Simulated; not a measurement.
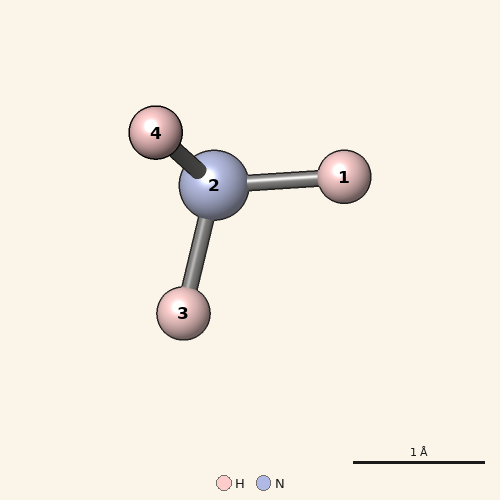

Orthographic view with a scale bar. The geometry was computed by an optimisation with PBE0-D4/def2-TZVP.

Give an XYZ file in the frame of the picture: x to the right, y up, z towards the viewer, origin at the mean of the atomic positions.

```xyz
4
NH3
H    0.92   0.19  -0.09
N   -0.08   0.13  -0.24
H   -0.31  -0.86  -0.25
H   -0.53   0.53   0.57
```

The PBE0-D4/def2-TZVP relaxation behind this (4 atoms in its input) took 0.65 s on 8 threads of Intel Xeon Platinum 8375C. The host was shared, so the time is rough. The program was a development build.
